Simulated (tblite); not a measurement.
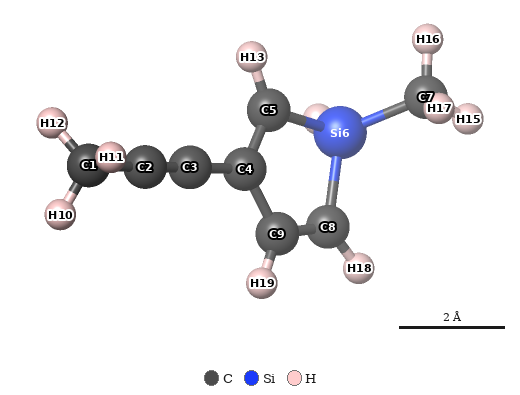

Fig. 1: The starting structure (ball-and-stick view, seen at a tilt; atoms are numbered from 1 in the order of the input). Bond lengths as drawn: C–C 1.19 to 1.47 Å, C–H 1.08 to 1.11 Å, C–Si 1.84 to 1.88 Å and H–Si 1.48 Å.

## Geometry relaxation, with input and output: C₈H₁₀Si

The run: geometry relaxation of C₈H₁₀Si. Method and program: GFN2-xTB geometry optimisation, gas phase (tblite 0.8.0).

It belongs to a series of runs on one base structure; here: constitutional isomer.

### What the program printed
```
step      E/eV     max force
  0    -648.21847    2.303
  1    -648.22076    4.650
  2    -648.32508    0.559
  3    -648.33869    0.426
  4    -648.34870    0.369
  5    -648.37509    0.489
  6    -648.38564    0.343
  7    -648.39003    0.122
  8    -648.39156    0.111
  9    -648.39266    0.094
 10    -648.39353    0.074
 11    -648.39420    0.071
 12    -648.39467    0.055
 13    -648.39506    0.046
 14    -648.39539    0.050
 15    -648.39563    0.032
 16    -648.39579    0.032
 17    -648.39592    0.029
 18    -648.39607    0.029
 19    -648.39624    0.031
 20    -648.39640    0.033
 21    -648.39654    0.036
 22    -648.39668    0.033
 23    -648.39683    0.027
 24    -648.39696    0.025
 25    -648.39705    0.022
 26    -648.39714    0.025
 27    -648.39727    0.030
 28    -648.39741    0.032
 29    -648.39753    0.022
 30    -648.39760    0.022
 31    -648.39765    0.022
 32    -648.39772    0.023
 33    -648.39783    0.031
 34    -648.39794    0.030
 35    -648.39804    0.020
 36    -648.39812    0.020
 37    -648.39821    0.025
 38    -648.39831    0.032
 39    -648.39840    0.028
 40    -648.39846    0.017
 41    -648.39851    0.019
 42    -648.39856    0.020
 43    -648.39862    0.020
 44    -648.39865    0.013
 45    -648.39867    0.009
```

### Trajectory as extended XYZ (Å, eV, eV/Å), 11 of the 46 frames kept, from step=0 to step=45
```
19
Properties=species:S:1:pos:R:3:forces:R:3 step=0 energy=-648.21847
C     4.1008    1.5938    0.1342   -0.7550  -0.0250   0.1280
C     2.7686    0.9803    0.0133    2.0970   0.9330   0.1940
C     1.6994    0.4615   -0.0653   -1.6100  -0.6880  -0.3260
C     0.4116   -0.1300   -0.1858    0.3080  -0.0590   1.3210
C    -0.3132   -0.5211    0.8978   -0.1160   0.0110  -0.0900
Si   -1.9498   -1.2738    0.3539    1.3780  -0.8750  -0.2780
C    -3.4111   -0.2884    0.8647   -1.4530   0.7680   0.9660
C    -1.4166   -0.9627   -1.4197   -0.2660  -0.1530  -0.3440
C    -0.2033   -0.3914   -1.4710   -0.7600  -0.2660  -0.4510
H     4.6940    1.3847   -0.7467    0.0610  -0.0940  -0.1940
H     4.0009    2.6808    0.2337   -0.0490  -0.1870  -0.0090
H     4.6241    1.2143    1.0123   -0.1010  -0.0470  -0.0160
H    -0.0432   -0.4270    1.9399    0.4350   0.2060  -0.2870
H    -2.0186   -2.7208    0.6681   -0.0780   0.2170  -0.0250
H    -4.3255   -0.6462    0.3835    0.1630   0.0900   0.1280
H    -3.5743   -0.3499    1.9619    0.0710   0.0490  -0.7040
H    -3.2993    0.7696    0.6135   -0.0310  -0.1990   0.0550
H    -2.0482   -1.2456   -2.2604    0.5670   0.2770  -0.0380
H     0.2940   -0.1187   -2.3878    0.1390   0.0440  -0.0290
19
Properties=species:S:1:pos:R:3:forces:R:3 step=4 energy=-648.34870
C     4.0910    1.5933    0.1341   -0.0670   0.0200   0.0170
C     2.7810    0.9835    0.0164   -0.1330  -0.0900   0.0030
C     1.6948    0.4639   -0.0733    0.0640   0.0740  -0.0620
C     0.4152   -0.1363   -0.1642    0.0090  -0.0470   0.1140
C    -0.3159   -0.5224    0.9055    0.0210  -0.0160   0.0170
Si   -1.9288   -1.2913    0.3523    0.0980  -0.0760   0.0020
C    -3.4319   -0.2789    0.8778   -0.1670   0.0500   0.1160
C    -1.4235   -0.9698   -1.4267   -0.0010  -0.0540  -0.0520
C    -0.2172   -0.3948   -1.4725   -0.0650  -0.0300  -0.0100
H     4.6919    1.3820   -0.7494   -0.0200  -0.0380  -0.0540
H     3.9970    2.6766    0.2339   -0.0570  -0.0380  -0.0030
H     4.6173    1.2124    1.0108   -0.0740  -0.0330  -0.0050
H    -0.0183   -0.4153    1.9319    0.3360   0.1520  -0.0070
H    -2.0229   -2.7192    0.6688   -0.0620  -0.0420   0.0280
H    -4.3290   -0.6439    0.3871   -0.0220   0.0390   0.0590
H    -3.5779   -0.3471    1.9538   -0.0540   0.0340  -0.1010
H    -3.3027    0.7685    0.6162   -0.0470  -0.0410   0.0380
H    -2.0281   -1.2350   -2.2771    0.2430   0.1290  -0.2290
H     0.2982   -0.1170   -2.3853   -0.0020   0.0060   0.1290
19
Properties=species:S:1:pos:R:3:forces:R:3 step=9 energy=-648.39266
C     4.0776    1.5883    0.1303   -0.0210  -0.0230  -0.0090
C     2.7709    0.9744    0.0164    0.0650   0.0460  -0.0210
C     1.6835    0.4667   -0.0875   -0.0440  -0.0390   0.0160
C     0.4117   -0.1454   -0.1580    0.0170   0.0070   0.0070
C    -0.3028   -0.5268    0.9224   -0.0190  -0.0160  -0.0070
Si   -1.9257   -1.2973    0.3580   -0.0310   0.0200   0.0360
C    -3.4445   -0.2801    0.8834    0.0610  -0.0400  -0.0220
C    -1.4211   -0.9820   -1.4346    0.0610   0.0320   0.0510
C    -0.2186   -0.4009   -1.4588    0.0080  -0.0050   0.0140
H     4.6787    1.3741   -0.7554   -0.0480  -0.0020   0.0240
H     3.9790    2.6704    0.2325   -0.0330  -0.0320  -0.0140
H     4.5970    1.2034    1.0093   -0.0270  -0.0070  -0.0190
H     0.0665   -0.3779    1.9241    0.0080  -0.0160  -0.0230
H    -2.0405   -2.7297    0.6772   -0.0200   0.0720   0.0000
H    -4.3451   -0.6382    0.3978   -0.0200  -0.0250  -0.0140
H    -3.5971   -0.3406    1.9545   -0.0140  -0.0180   0.0520
H    -3.3159    0.7658    0.6241   -0.0130   0.0270  -0.0080
H    -1.9658   -1.2034   -2.3371    0.0070  -0.0170  -0.0020
H     0.3023   -0.1114   -2.3586    0.0630   0.0350  -0.0610
19
Properties=species:S:1:pos:R:3:forces:R:3 step=14 energy=-648.39539
C     4.0725    1.5856    0.1289    0.0060   0.0090  -0.0110
C     2.7686    0.9758    0.0105   -0.0080  -0.0170   0.0090
C     1.6836    0.4624   -0.0824   -0.0010  -0.0090   0.0060
C     0.4138   -0.1463   -0.1570    0.0030   0.0030  -0.0200
C    -0.3019   -0.5283    0.9220    0.0210   0.0120   0.0070
Si   -1.9258   -1.2903    0.3604    0.0120   0.0270  -0.0400
C    -3.4454   -0.2812    0.8858   -0.0130   0.0090   0.0000
C    -1.4123   -0.9777   -1.4320    0.0050   0.0070  -0.0230
C    -0.2098   -0.3977   -1.4611    0.0000   0.0020   0.0020
H     4.6701    1.3712   -0.7562    0.0200  -0.0050  -0.0280
H     3.9691    2.6658    0.2295    0.0000   0.0280   0.0030
H     4.5894    1.1992    1.0074   -0.0040  -0.0060   0.0090
H     0.0745   -0.3802    1.9200   -0.0030  -0.0160   0.0240
H    -2.0485   -2.7173    0.6796   -0.0180  -0.0150   0.0110
H    -4.3445   -0.6431    0.3979    0.0030  -0.0130   0.0020
H    -3.6003   -0.3445    1.9581   -0.0020  -0.0020  -0.0070
H    -3.3214    0.7658    0.6250   -0.0230   0.0050   0.0170
H    -1.9557   -1.2043   -2.3346   -0.0030  -0.0090   0.0050
H     0.3142   -0.1056   -2.3620    0.0040  -0.0090   0.0350
19
Properties=species:S:1:pos:R:3:forces:R:3 step=18 energy=-648.39607
C     4.0727    1.5866    0.1262    0.0030  -0.0010   0.0020
C     2.7695    0.9743    0.0105    0.0080   0.0040  -0.0090
C     1.6850    0.4600   -0.0805    0.0150   0.0010  -0.0100
C     0.4154   -0.1467   -0.1568   -0.0060   0.0050   0.0230
C    -0.2999   -0.5272    0.9229   -0.0170  -0.0140   0.0030
Si   -1.9248   -1.2854    0.3566   -0.0110  -0.0100   0.0250
C    -3.4469   -0.2806    0.8859   -0.0040   0.0010  -0.0010
C    -1.4097   -0.9754   -1.4349   -0.0090  -0.0030   0.0070
C    -0.2073   -0.3958   -1.4611    0.0010  -0.0110   0.0040
H     4.6704    1.3703   -0.7600   -0.0010   0.0170   0.0160
H     3.9666    2.6675    0.2287    0.0150  -0.0150  -0.0100
H     4.5859    1.1978    1.0065    0.0150   0.0160  -0.0140
H     0.0757   -0.3847    1.9227   -0.0050  -0.0080  -0.0070
H    -2.0544   -2.7130    0.6815   -0.0060   0.0210  -0.0070
H    -4.3441   -0.6477    0.3983   -0.0010  -0.0020   0.0000
H    -3.6014   -0.3466    1.9581    0.0040  -0.0100  -0.0040
H    -3.3287    0.7678    0.6288   -0.0230   0.0040   0.0040
H    -1.9544   -1.2069   -2.3348    0.0050   0.0050  -0.0180
H     0.3207   -0.1051   -2.3587    0.0140   0.0010  -0.0050
19
Properties=species:S:1:pos:R:3:forces:R:3 step=22 energy=-648.39668
C     4.0739    1.5874    0.1236    0.0050  -0.0010  -0.0010
C     2.7719    0.9731    0.0082   -0.0060   0.0020  -0.0060
C     1.6881    0.4566   -0.0805   -0.0130   0.0030   0.0120
C     0.4156   -0.1460   -0.1533    0.0140  -0.0270  -0.0130
C    -0.3004   -0.5291    0.9249    0.0030   0.0060  -0.0030
Si   -1.9267   -1.2807    0.3560   -0.0080   0.0150  -0.0180
C    -3.4502   -0.2796    0.8857   -0.0140   0.0010   0.0060
C    -1.4088   -0.9738   -1.4365    0.0130   0.0000   0.0050
C    -0.2045   -0.3970   -1.4593    0.0000   0.0140   0.0050
H     4.6723    1.3738   -0.7616    0.0130  -0.0010  -0.0130
H     3.9683    2.6676    0.2253   -0.0020   0.0120  -0.0020
H     4.5879    1.2004    1.0033    0.0240   0.0020   0.0070
H     0.0758   -0.3916    1.9249   -0.0070   0.0000   0.0030
H    -2.0628   -2.7055    0.6823   -0.0040  -0.0150  -0.0020
H    -4.3447   -0.6530    0.3984   -0.0120   0.0030  -0.0010
H    -3.6020   -0.3516    1.9575   -0.0070  -0.0080   0.0100
H    -3.3430    0.7712    0.6341   -0.0050  -0.0030  -0.0070
H    -1.9503   -1.2073   -2.3391    0.0180   0.0150   0.0150
H     0.3298   -0.1056   -2.3539   -0.0130  -0.0170   0.0040
19
Properties=species:S:1:pos:R:3:forces:R:3 step=27 energy=-648.39727
C     4.0774    1.5888    0.1203    0.0040   0.0060  -0.0030
C     2.7750    0.9726    0.0055    0.0090  -0.0060   0.0100
C     1.6909    0.4548   -0.0761    0.0290   0.0020   0.0080
C     0.4197   -0.1505   -0.1507    0.0000   0.0160   0.0220
C    -0.3011   -0.5305    0.9255   -0.0100  -0.0080   0.0050
Si   -1.9307   -1.2751    0.3531    0.0000  -0.0100   0.0270
C    -3.4573   -0.2795    0.8868   -0.0090  -0.0050   0.0010
C    -1.4054   -0.9714   -1.4360   -0.0030   0.0080  -0.0020
C    -0.2005   -0.3968   -1.4564    0.0130  -0.0120  -0.0040
H     4.6770    1.3766   -0.7655   -0.0100   0.0000   0.0020
H     3.9696    2.6696    0.2213    0.0000  -0.0100  -0.0050
H     4.5959    1.2046    0.9998   -0.0090   0.0050  -0.0150
H     0.0723   -0.3978    1.9275   -0.0040   0.0070  -0.0040
H    -2.0711   -2.7009    0.6807    0.0030   0.0070  -0.0110
H    -4.3503   -0.6569    0.3988   -0.0030   0.0050   0.0120
H    -3.6055   -0.3580    1.9594   -0.0110   0.0070  -0.0190
H    -3.3578    0.7730    0.6371    0.0020  -0.0180   0.0070
H    -1.9429   -1.2028   -2.3402   -0.0100   0.0060  -0.0130
H     0.3348   -0.1108   -2.3510    0.0090   0.0010  -0.0170
19
Properties=species:S:1:pos:R:3:forces:R:3 step=32 energy=-648.39772
C     4.0810    1.5908    0.1161   -0.0050  -0.0060  -0.0010
C     2.7804    0.9705    0.0066    0.0000  -0.0020   0.0040
C     1.6966    0.4513   -0.0692   -0.0170  -0.0140  -0.0010
C     0.4235   -0.1517   -0.1458   -0.0020  -0.0080  -0.0110
C    -0.3021   -0.5317    0.9274    0.0050   0.0130   0.0010
Si   -1.9336   -1.2713    0.3535    0.0030   0.0000  -0.0220
C    -3.4646   -0.2821    0.8875    0.0070  -0.0050  -0.0020
C    -1.4024   -0.9665   -1.4357   -0.0010   0.0050   0.0020
C    -0.1939   -0.3988   -1.4544   -0.0040   0.0040   0.0050
H     4.6785    1.3785   -0.7705   -0.0040   0.0000  -0.0080
H     3.9700    2.6708    0.2162    0.0000   0.0050  -0.0050
H     4.6018    1.2089    0.9943    0.0090   0.0010   0.0040
H     0.0685   -0.3997    1.9301   -0.0010   0.0090   0.0090
H    -2.0773   -2.6974    0.6759    0.0070  -0.0040  -0.0080
H    -4.3581   -0.6597    0.4017   -0.0060  -0.0100  -0.0110
H    -3.6132   -0.3615    1.9590   -0.0050  -0.0020   0.0200
H    -3.3686    0.7705    0.6407    0.0070   0.0110  -0.0070
H    -1.9381   -1.1957   -2.3425   -0.0020   0.0070   0.0120
H     0.3417   -0.1160   -2.3508    0.0110  -0.0030   0.0200
19
Properties=species:S:1:pos:R:3:forces:R:3 step=36 energy=-648.39812
C     4.0830    1.5908    0.1123    0.0000   0.0030  -0.0050
C     2.7834    0.9661    0.0100    0.0010   0.0030   0.0020
C     1.7005    0.4441   -0.0633    0.0110   0.0080  -0.0010
C     0.4260   -0.1554   -0.1416    0.0040   0.0040   0.0140
C    -0.3044   -0.5292    0.9305   -0.0080  -0.0020   0.0020
Si   -1.9357   -1.2674    0.3516   -0.0060   0.0000   0.0070
C    -3.4712   -0.2857    0.8884   -0.0010   0.0080   0.0050
C    -1.4006   -0.9596   -1.4355   -0.0040   0.0060   0.0010
C    -0.1888   -0.3991   -1.4516    0.0050  -0.0120   0.0100
H     4.6764    1.3809   -0.7779   -0.0060  -0.0190   0.0020
H     3.9711    2.6716    0.2081   -0.0160  -0.0070   0.0070
H     4.6106    1.2141    0.9893   -0.0020   0.0020  -0.0140
H     0.0634   -0.3967    1.9346   -0.0040   0.0050  -0.0050
H    -2.0790   -2.6957    0.6667    0.0110   0.0010  -0.0070
H    -4.3645   -0.6651    0.4022    0.0180   0.0020  -0.0090
H    -3.6224   -0.3643    1.9604    0.0120  -0.0090  -0.0030
H    -3.3753    0.7675    0.6424   -0.0100   0.0010  -0.0070
H    -1.9369   -1.1859   -2.3420   -0.0020   0.0040  -0.0050
H     0.3546   -0.1218   -2.3449   -0.0040   0.0020   0.0080
19
Properties=species:S:1:pos:R:3:forces:R:3 step=40 energy=-648.39846
C     4.0841    1.5911    0.1079   -0.0010  -0.0040  -0.0010
C     2.7859    0.9633    0.0131   -0.0060  -0.0050  -0.0010
C     1.7041    0.4392   -0.0586   -0.0130   0.0020   0.0110
C     0.4284   -0.1580   -0.1358   -0.0060  -0.0040  -0.0020
C    -0.3076   -0.5271    0.9339    0.0050  -0.0020   0.0080
Si   -1.9382   -1.2637    0.3508    0.0100   0.0050   0.0050
C    -3.4756   -0.2869    0.8896    0.0090  -0.0020  -0.0110
C    -1.4001   -0.9526   -1.4348    0.0030  -0.0050   0.0030
C    -0.1838   -0.4017   -1.4467   -0.0040   0.0060  -0.0040
H     4.6731    1.3780   -0.7842    0.0000   0.0000  -0.0070
H     3.9674    2.6712    0.2032   -0.0020   0.0020  -0.0050
H     4.6175    1.2183    0.9824    0.0020  -0.0050   0.0040
H     0.0586   -0.3927    1.9380   -0.0070   0.0010   0.0130
H    -2.0772   -2.6943    0.6574    0.0080   0.0000  -0.0020
H    -4.3653   -0.6696    0.3998    0.0030   0.0000   0.0020
H    -3.6267   -0.3690    1.9614    0.0050   0.0020  -0.0150
H    -3.3833    0.7663    0.6423   -0.0090   0.0020   0.0100
H    -1.9358   -1.1765   -2.3426    0.0080   0.0070   0.0000
H     0.3645   -0.1260   -2.3372   -0.0050  -0.0020  -0.0090
19
Properties=species:S:1:pos:R:3:forces:R:3 step=45 energy=-648.39867
C     4.0842    1.5902    0.1047    0.0000  -0.0020  -0.0010
C     2.7866    0.9604    0.0149    0.0020  -0.0010   0.0010
C     1.7042    0.4371   -0.0526    0.0040   0.0040   0.0010
C     0.4290   -0.1598   -0.1316    0.0010   0.0060   0.0070
C    -0.3086   -0.5262    0.9380   -0.0050  -0.0010   0.0010
Si   -1.9376   -1.2610    0.3509   -0.0060  -0.0010  -0.0020
C    -3.4770   -0.2877    0.8878   -0.0060   0.0030   0.0020
C    -1.3987   -0.9490   -1.4337    0.0040   0.0010  -0.0030
C    -0.1810   -0.4020   -1.4440    0.0040   0.0030   0.0050
H     4.6703    1.3763   -0.7895   -0.0030   0.0030   0.0000
H     3.9650    2.6703    0.1983    0.0050  -0.0050  -0.0050
H     4.6219    1.2199    0.9780   -0.0040  -0.0020  -0.0020
H     0.0536   -0.3900    1.9435    0.0000  -0.0010  -0.0020
H    -2.0739   -2.6931    0.6511    0.0030  -0.0030   0.0040
H    -4.3655   -0.6730    0.3981    0.0000  -0.0010  -0.0030
H    -3.6279   -0.3720    1.9592    0.0010  -0.0030   0.0000
H    -3.3906    0.7668    0.6444    0.0040   0.0000  -0.0020
H    -1.9333   -1.1688   -2.3430    0.0000  -0.0020  -0.0020
H     0.3692   -0.1291   -2.3344   -0.0020   0.0040   0.0010
```

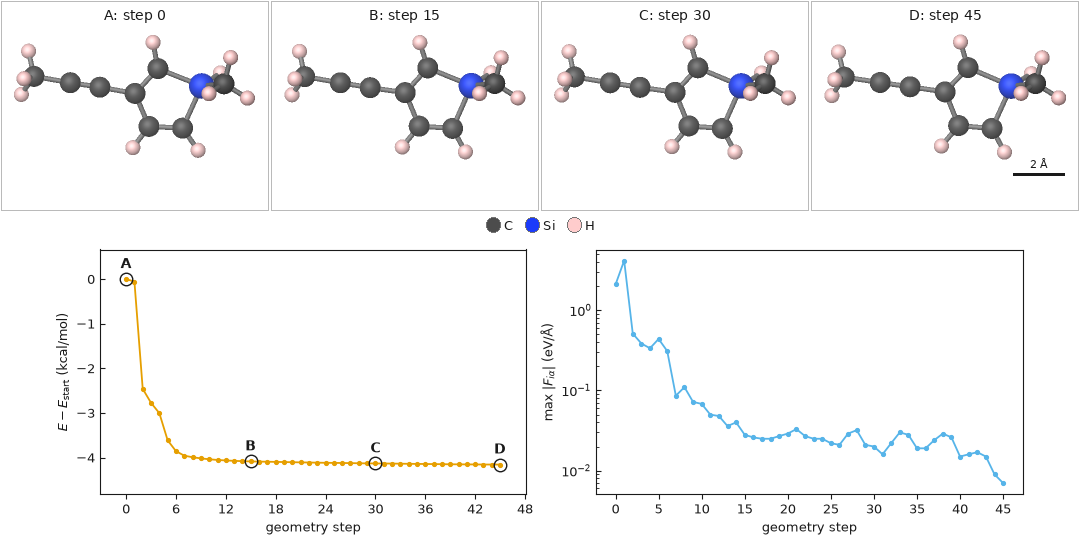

Fig. 2: Frames of the relaxation (ball-and-stick view, seen at a tilt) above the curves, on which the letters mark them (steps are counted from 0).

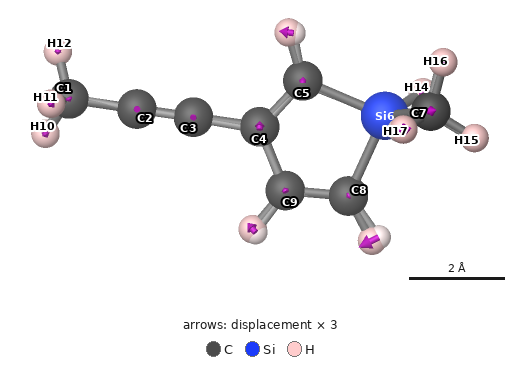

Fig. 3: Start (faint) and end (solid) with the displacements as pink arrows, magnified 3 times (ball-and-stick view, seen at a tilt). The two geometries are laid on each other by the best rigid fit. H18 moves most after the best rigid fit: 0.16 Å. By element the largest moves are H 0.16 Å, C 0.07 Å, Si 0.02 Å. Among the contacts that change: Si6–C7 1.835 → 1.899 Å, C1–C2 1.472 → 1.445 Å, C7–H16 1.111 → 1.085 Å, C4–C9 1.449 → 1.467 Å. Among the angles that change: Si6–C5–H13 122.1° → 129.2°, Si6–C8–H18 121.4° → 128.4°, C4–C5–H13 127.6° → 121.4°. After 45 geometry steps the energy has fallen by 4.16 kcal/mol. Largest force component: 2.1 eV/Å at the start, 0.007 eV/Å at the end. (Atoms are counted from 1 in the order of the input.)

This output came from the following input.

### Input
```
{"job": {"kind": "relax", "xc": "GFN2-xTB", "basis": "xTB"}, "charge": 0, "multiplicity": 1}
C      4.100800     1.593800     0.134200
C      2.768600     0.980300     0.013300
C      1.699400     0.461500    -0.065300
C      0.411600    -0.130000    -0.185800
C     -0.313200    -0.521100     0.897800
Si    -1.949800    -1.273800     0.353900
C     -3.411100    -0.288400     0.864700
C     -1.416600    -0.962700    -1.419700
C     -0.203300    -0.391400    -1.471000
H      4.694000     1.384700    -0.746700
H      4.000900     2.680800     0.233700
H      4.624100     1.214300     1.012300
H     -0.043200    -0.427000     1.939900
H     -2.018600    -2.720800     0.668100
H     -4.325500    -0.646200     0.383500
H     -3.574300    -0.349900     1.961900
H     -3.299300     0.769600     0.613500
H     -2.048200    -1.245600    -2.260400
H      0.294000    -0.118700    -2.387800
```

The first line tells a small driver script what to run in tblite; the rest is the geometry in Å.

Launch command:
```bash
OMP_NUM_THREADS=1 python <driver script> task.json out
```

### Summary

```csv
quantity,value
outcome,converged
total energy,−648.3987 eV
hardware,"1 CPU thread, shared host"
wall time,1.2 s
peak memory,0.18 GiB
```

Hardware used: one thread of Intel Xeon at 2.5 GHz. The machine was shared with other jobs.
